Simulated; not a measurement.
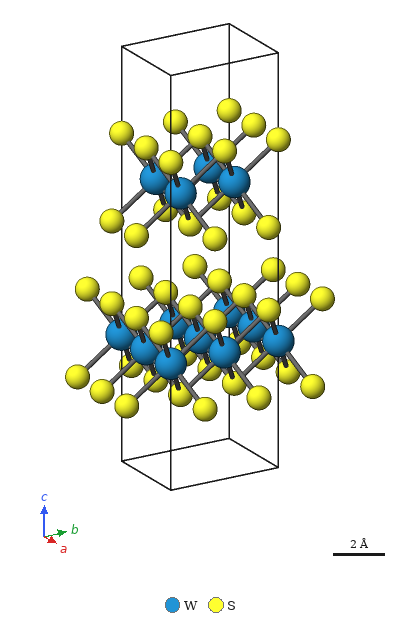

Fig. 1: The input geometry (ball-and-stick view of the 2 × 2 repeat of the cell, with the vacuum cut short, seen slightly off an axis; bonded neighbours outside the cell are drawn too). An atom can appear more than once, as a periodic image. Near neighbours in the periodic cell (some may lie outside the picture): W has 6 S at 2.42 to 2.43 Å; S has 3 W at 2.42 to 2.43 Å.

**Single-point calculation of WS2**

- system: WS2 (slab, 6 atoms in the cell)
- method: DFT, PBE, dispersion d3bj, plane waves, PAW, PAW set soft_1, no spin polarisation

## Input
```yaml
crystal:
  lattice:
    - [3.1686762138, 0.0, 0.0]
    - [-1.5843381069, 2.7441540975, 0.0]
    - [0.0, 0.0, 23.8714677781]
  atoms:
    - { symbol: W, position: [0.0, 0.0, 0.2552860854] }
    - { symbol: S, position: [0.3333333333, 0.6666666667, 0.3219132692] }
    - { symbol: S, position: [0.6666666667, 0.3333333333, 0.1885095647] }
    - { symbol: W, position: [-0.3333333333, 0.3333333333, 0.5280371888] }
    - { symbol: S, position: [0.0, 1.0, 0.5948131874] }
    - { symbol: S, position: [0.3333333333, 0.6666666667, 0.4614100176] }
basis:
  ecutwfc: 420
kpoints:
  mp_grid: { grid: [12, 12, 1], shift: [0.5, 0.5, 0.0] }
hamiltonian:
  xc: pbe
  pseudopotentials: { kind: paw, paw: { folder: soft_1 } }
  dispersion: d3bj
scf:
  occupations: { method: gaussian, width: 0.1 }
output:
  forces: true
  eigenvalues: true
efield:
  axis: 3
  dipole_correction: true
  ramp_width: 0.04
```

Hardware: 1 thread of Arm Neoverse V1, 24 GiB of memory available, shared host.

Launch command:
```bash
dft run input.yaml --threads 1 --pin off --max-ram 3072MiB --backend cpu --events-out ev --progress --plain --runs-dir out
```

## Log
```
Warning: crystal.symmetry: narrowed to the stabiliser of the k-point mesh — unitary ops 6 → 2; excluded 4 operations that carry a point of the 12×12×1 mesh (shift [0.5, 0.5, 0]) off the mesh (the run samples exactly the mesh kpoints.mp_grid names, as under crystal.symmetry.detect: false, and its converged state has the mesh's symmetry, not the crystal's; ε∞, the Born charges and the force constants of a linear response (`dielectric:` by the response, `phonons.method: dfpt`) are averaged over those of the crystal's operations that the state keeps within a tolerance, where `mesh_tensors`, `unaveraged_element` or `gamma_mean_max_change_ev_ang2` stands beside them; a row that `dielectric.field_direction` solves alone is averaged likewise, with nothing beside; a Γ-centred mesh of equal divisions is mapped onto itself by every operation and keeps the whole group, as does a half-shifted one under kpoints.further_shifts: images)
Engine: dft, aarch64-unknown-linux-gnu
Pseudopotentials: kind: paw
Pseudopotential: W, paw, valence charge 14, recommended cutoff 420 eV (normal), [file]
Pseudopotential: S, paw, valence charge 6, recommended cutoff 420 eV (normal), [file]
Functional definition: PBE
  parameter kappa = 0.804
  parameter beta = 0.06672455060314922
  exchange = pbe_x(kappa = kappa, mu = beta*pi^2/3)
  correlation = pbe_c(beta = beta)
Crystal: 6 atoms, lattice volume = 207.570 Å³
Basis set: ecut = 420 eV, 4027 PW (Γ), exchange–correlation on 48×48×320 points (8 copies of the dense FFT grid, shifted against one another)
Bands: 32, of which v1, the nominal top of the filled ones, is band 26 counted from 1 (25 counted from 0)
Symmetry: 2 space group operations
k-points: 42 of 144 (time reversal used)
Non-local potential: W, projectors of the file, l = 0: 3, l = 1: 2, l = 2: 2, l = 3: 1
Non-local potential: S, projectors of the file, l = 0: 2, l = 1: 2, l = 2: 1
PAW form: soft (Blöchl's): semilocal exchange-correlation on the pseudo side does not see the compensation charge
PAW one-centre angular grid: W, 590 points (default); XC on 64 Gauss nodes
PAW one-centre angular grid: S, 110 points (default); XC on 64 Gauss nodes
Initial density: superposition of atomic densities (neutral atoms: chi_scale 0, normalization atom)
Initial wavefunctions: pseudopotential atomic-orbital guess
Functional: x = pbe(κ = 0.804, μ = 0.2195149727645171), c = pbe(β = 0.06672455060314922)
SCF iter   1: F=—  HF=-24386.195966 eV  |F-HF|=—  |Δ(HF+E_count)|=         —  Δρ=3.39e-2  dr2=2.88e0  ethr=3.10e-3  p=0.000 e·Å  D=4.25e-7 V/Å  ΔV_dip=-0.00 eV  dr2_dipole=7.68e-8  V_vac-E_F(+/−)=5.88/5.88 eV  ⟨swp⟩=8.7  Hψ=7847  notcnv=0
efield: sawtooth ramp at fractional position 0.8717 (placed from the atoms, in the widest stretch of the axis that holds none; the zero of the levels goes with the place), width 0.0400; the density the first Hamiltonian is built on has a dipole p = 0.000 e·Å; the dipole correction subtracts the counter field D = 4.25e-7 V/Å, which shifts the + side's vacuum level by -0.00 eV against the − side's; the planar-averaged density in the ramp window peaks in size at 6.3e-7 e/Å³
preconditioner: auto → LDOS  [metal: Δε(μ)=0.024 eV  Ē_g=8.342 eV  σ=0.100 eV  W_gap=0.14  n_scr=16 (ndim 8)  ℏωp=15.5 eV  f_vac=0.451  D(μ)=2.13/eV (n_scr^D=10)  β→1.0]
SCF iter   2: F=—  HF=-24385.692418 eV  |F-HF|=—  |Δ(HF+E_count)|=   5.04e-1  Δρ=1.87e-2  dr2=1.02e0  ethr=3.10e-3  p=-0.002 e·Å  D=-1.38e-3 V/Å  ΔV_dip=0.03 eV  dr2_dipole=1.87e-4  V_vac-E_F(+/−)=4.36/4.32 eV  ⟨swp⟩=3.6  Hψ=3884  notcnv=0  defer=50
SCF iter   3: F=—  HF=-24385.363077 eV  |F-HF|=—  |Δ(HF+E_count)|=   3.29e-1  Δρ=3.63e-3  dr2=5.09e-2  ethr=1.96e-3  p=0.000 e·Å  D=3.33e-4 V/Å  ΔV_dip=-0.01 eV  dr2_dipole=4.75e-6  V_vac-E_F(+/−)=5.05/5.06 eV  ⟨swp⟩=3.9  Hψ=3359  notcnv=0  defer=50
SCF iter   4: F=—  HF=-24385.348341 eV  |F-HF|=—  |Δ(HF+E_count)|=   1.47e-2  Δρ=9.48e-4  dr2=3.40e-3  ethr=9.80e-5  p=-0.000 e·Å  D=-1.06e-4 V/Å  ΔV_dip=0.00 eV  dr2_dipole=8.11e-8  V_vac-E_F(+/−)=4.90/4.90 eV  ⟨swp⟩=2.3  Hψ=2310  notcnv=0  defer=50
SCF iter   5: F=—  HF=-24385.347859 eV  |F-HF|=—  |Δ(HF+E_count)|=   4.82e-4  Δρ=1.96e-4  dr2=4.78e-5  ethr=6.53e-6  p=0.000 e·Å  D=4.14e-5 V/Å  ΔV_dip=-0.00 eV  dr2_dipole=9.41e-8  V_vac-E_F(+/−)=4.90/4.90 eV  ⟨swp⟩=2.6  Hψ=2528  notcnv=0  defer=50
SCF iter   6: F=—  HF=-24385.347831 eV  |F-HF|=—  |Δ(HF+E_count)|=   2.85e-5  Δρ=3.94e-5  dr2=1.81e-6  ethr=9.19e-8  p=-0.000 e·Å  D=-1.38e-5 V/Å  ΔV_dip=0.00 eV  dr2_dipole=2.65e-10  V_vac-E_F(+/−)=4.90/4.90 eV  ⟨swp⟩=2.7  Hψ=2817  notcnv=0  defer=50
SCF iter   7: F=—  HF=-24385.347833 eV  |F-HF|=—  |Δ(HF+E_count)|=   2.10e-6  Δρ=6.38e-6  dr2=1.11e-7  ethr=3.47e-9  p=0.000 e·Å  D=9.18e-6 V/Å  ΔV_dip=-0.00 eV  dr2_dipole=6.51e-11  V_vac-E_F(+/−)=4.90/4.90 eV  ⟨swp⟩=3.0  Hψ=2887  notcnv=0  defer=50
SCF iter   8: F=-24385.347833 eV  HF=-24385.347833 eV  |F-HF|=7.48e-9  |Δ(HF+E_count)|=   2.70e-8  Δρ=2.08e-6  dr2=1.25e-8  ethr=1.92e-10  p=-0.000 e·Å  D=-2.62e-6 V/Å  ΔV_dip=0.00 eV  dr2_dipole=6.39e-11  V_vac-E_F(+/−)=4.90/4.90 eV  ⟨swp⟩=13.3  Hψ=7649  notcnv=0
SCF 1 converged in 8 iterations: F = -24385.347833 eV  dr2 = 1.25e-8
  greatest PAW one-centre occupation: 0.999 electrons in one spin orbital (limit 2), on the W atom at site 3 (counted from 0), in its partial waves of l = 0
SCF converged after 8 iterations
Free energy (F): -24385.347833 eV
Harris-Foulkes:  -24385.347833 eV  (|F-HF|=7.48e-9)
Internal energy: -24385.337453 eV  (E = F + TS)
E sigma→0 (E₀):  -24385.342643 eV
Entropy (-TS):   -0.010379 eV (-1.730 meV/atom)
Fermi energy:    3.731612 eV
Dipole field:    D = 0.000008 V/Å  (p = 0.000009 e·Å, saw-weighted, corrected)
Work function:   Φ+ = 4.8967 eV   Φ− = 4.8969 eV
Levels:          The Fermi level and band energies are counted from a zero that moves with the ramp; work functions are not
--- Per-component energies (eV) ---
  E_band       = -797.680777
  E_kinetic    = 1267.585434
  E_local      = -31202.691608  (includes V_loc(G=0)·N_el)
  E_nonlocal   = 87.968686
  E_hartree    = 15102.730347
  E_xc         = -890.814655
  E_vxc        = -793.418452  (∫ρ·V_xc dr)
  E_paw        = -19589.429054  (= ΣΔE_a)
  E_vpaw       = -362.580862  (= ΣTr[D̂ρ^β])
  E_aug_tail   = 0.000309  (compensation charges beyond the density's cutoff)
  E_efield     = 0.000000  (sawtooth field / dipole correction)
  E_vefield    = -0.000000  (∫n·V_field dr)
  E_ewald      = 10841.429479
  E_disp       = -2.116390  (pairwise vdW)
  E_smearing   = -0.010379  (= −TS)
  E_closure    = -0.000000  (closes the sum)
  Σ components = -24385.347833   (vs F -24385.347833, Δ=0.00e0)
--- Forces (eV/Å), atoms counted from 1 ---
  atom   1  W     -0.00268679     0.00155122     0.04429838
  atom   2  S      0.01261479    -0.00728315    -0.06117452
  atom   3  S     -0.00600538     0.00346721     0.00164927
  atom   4  W      0.00268721    -0.00155146    -0.04444068
  atom   5  S      0.00600367    -0.00346622    -0.00150757
  atom   6  S     -0.01261352     0.00728242     0.06113779
  max |Σ_I F_I| component: 3.73e-5 eV/Å
--- Band table (eV; the first three rows and the last of 42) ---
  k-point 0: bands = ["-71.1630", "-71.1629", "-35.3274", "-35.3274", "-35.3157", "-35.3157", "-35.2995", "-35.2995", "-11.7637", "-11.6896", "-10.3687", "-10.2424", "-3.5780", "-3.1970", "-0.8391", "-0.6673", "-0.2924", "-0.2836", "0.3874", "1.0573", "2.1518", "2.2594", "2.4176", "2.4316", "2.6523", "3.0624", "3.6722", "3.7366", "3.7685", "3.8288", "6.8460", "6.9717"]
  k-point 1: bands = ["-71.1602", "-71.1602", "-35.3700", "-35.3700", "-35.3174", "-35.3174", "-35.3131", "-35.3131", "-11.4700", "-11.3937", "-10.2800", "-10.1623", "-3.2229", "-2.8351", "-1.4645", "-1.2622", "-0.1804", "-0.1704", "0.6193", "0.8561", "1.0743", "1.3820", "1.8422", "1.8725", "2.5824", "2.9139", "3.9357", "4.1283", "4.2511", "4.3534", "6.4185", "6.6497"]
  k-point 2: bands = ["-71.1559", "-71.1559", "-35.4516", "-35.4516", "-35.3337", "-35.3336", "-35.3021", "-35.3021", "-10.9904", "-10.9106", "-10.1323", "-10.0284", "-2.7138", "-2.3477", "-1.8935", "-1.6863", "-0.6607", "-0.6340", "-0.0890", "-0.0623", "0.8563", "1.2498", "1.5083", "1.6052", "2.3302", "2.5231", "4.1149", "4.3504", "4.6948", "4.8049", "6.4160", "6.7626"]
  k-point 41: bands = ["-71.1463", "-71.1463", "-35.6345", "-35.6344", "-35.3784", "-35.3783", "-35.2673", "-35.2673", "-10.0342", "-9.9640", "-9.2483", "-9.1597", "-3.8602", "-3.8139", "-2.0702", "-1.9214", "-1.5036", "-1.2606", "-0.5238", "-0.5022", "0.2173", "0.6986", "1.3786", "1.6174", "1.8225", "1.8824", "5.4850", "5.4879", "5.9127", "6.0849", "7.4621", "7.5814"]
```

## Results in brief

| quantity | value |
| --- | --- |
| outcome | converged |
| electrons treated | 52 |
| free energy | −24385.3478 eV |
| Fermi energy | 3.732 eV |
| gap on the k-point mesh | none (metallic) |
| largest force (length of the vector) | 0.063 eV/Å |
| wall time | 27 s |
| peak memory | 0.49 GiB |

## Remarks

Settings chosen away from the usual ones: kpoints.mp_grid.shift set to [0.5, 0.5, 0.0]. Warnings of the run: the k-point mesh lowers the symmetry that the run can use. Spin–orbit coupling is left out, which matters for W.
